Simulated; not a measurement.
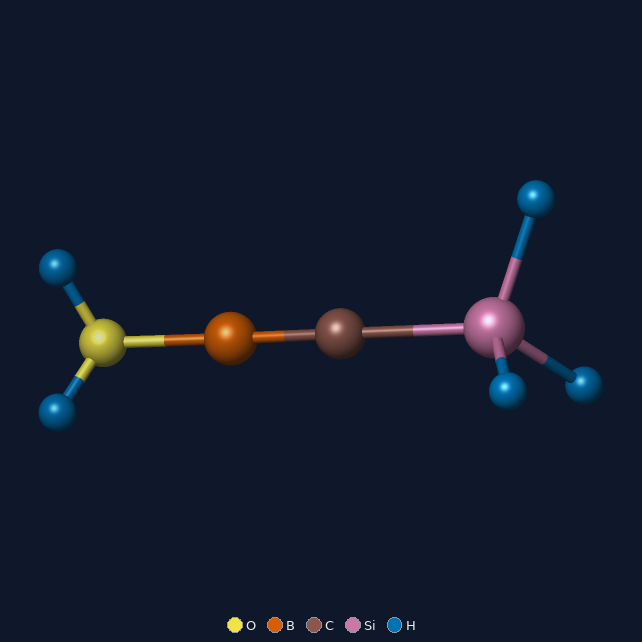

Rendered structure (ball-and-stick style).

The computed structure is the end point of a PBE0-D4/def2-TZVP optimisation. No frequency run is at hand to confirm it as a minimum.

> Give the formula.

CH5BOSi, 9 atoms: 1 carbon, 5 hydrogen, 1 boron, 1 oxygen and 1 silicon.

> How many bonds of each kind are drawn?

3 Si–H, 2 O–H, 1 B–O, 1 C–B, 1 C–Si. Sticks follow a distance rule.

More results for the same structure follow; atom numbers are the same in all pictures, views and colours differ.

**Shape**

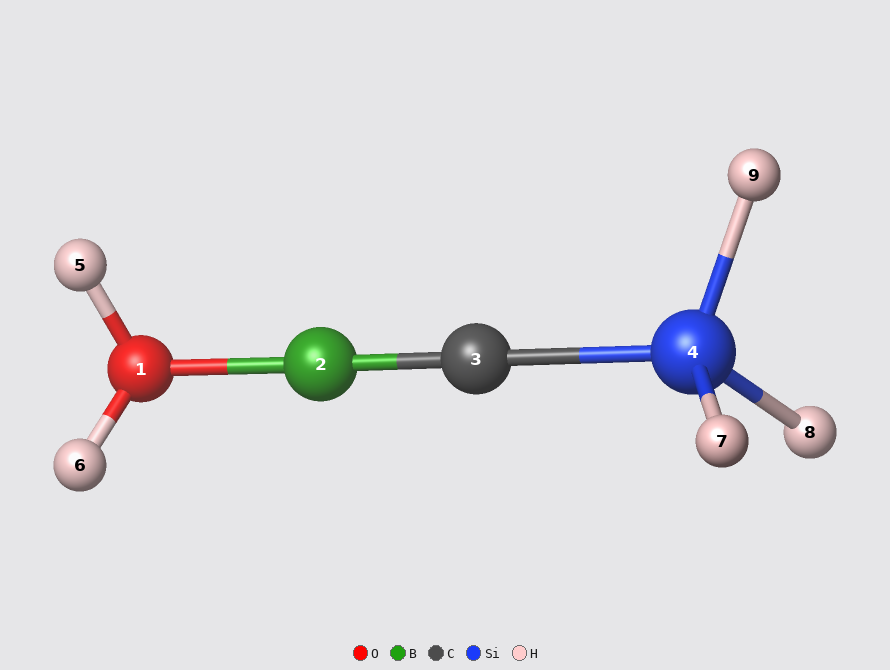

The atoms are numbered. No frequency run is at hand to confirm it as a minimum.

> Describe the coordination of atom 4.

Si4 has 4 neighbours (C3 at 1.79, H7 at 1.49, H8 at 1.49, H9 at 1.49 Å); the arrangement is tetrahedral.

> Describe the coordination of atom 1.

O1 has 3 neighbours (B2 at 1.47, H5 at 0.97, H6 at 0.97 Å); the arrangement is trigonal pyramidal.

> Describe the coordination of atom 3.

C3 has 2 neighbours (B2 at 1.30, Si4 at 1.79 Å); the arrangement is linear.

> Describe the coordination of atom 2.

B2 has 2 neighbours (O1 at 1.47, C3 at 1.30 Å); the arrangement is linear.

**Electronic properties**

No frequency run is at hand to confirm it as a minimum. Method: RKS PBE0-D4/def2-TZVPP.

> Estimate the HOMO energy (Kohn–Sham orbital).

−5.46 eV.

> What is the dispersion correction?

−12.1 kJ/mol.

> What is the LUMO energy (Kohn–Sham orbital)?

−1.91 eV.

**Dipole moment**

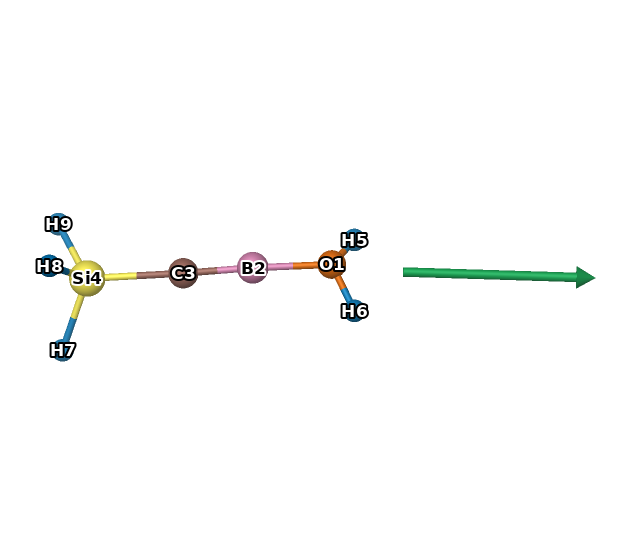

The arrow beside the molecule shows the direction of the dipole moment, from the negative to the positive end (its length means nothing). No frequency run is at hand to confirm it as a minimum. Level of theory: RKS PBE0-D4/def2-TZVP.

> Estimate the dipole moment.

9.64 D; it points from the side of H8 to the side of H5, H6 (the outermost atoms at the two ends).

**Charges**

The questions are on Mulliken charges. No frequency run is at hand to confirm it as a minimum. Properties computed with RKS PBE0-D4/def2-TZVP.

Give the Mulliken charges atom by atom.

```tsv
atom	value (e)
O1	−0.37
B2	−0.60
C3	0.15
Si4	0.14
H5	0.42
H6	0.42
H7	−0.06
H8	−0.05
H9	−0.06
```

Mulliken values depend strongly on the basis set and can even reverse the polarity of a bond.

Wall times with 9 atoms in the input: PBE0-D4/def2-TZVPP, 2.4 s; PBE0-D4/def2-TZVP, 22 s. They ran on 2 threads of Arm Neoverse V2. Launch command: `dft run in.yaml --threads 2 --pin off --events-out ev --progress --plain --max-ram 4352MiB`. The times give a sense of scale, and aren't a controlled comparison. The hosts were shared, so the times are rough. The program was a development build.
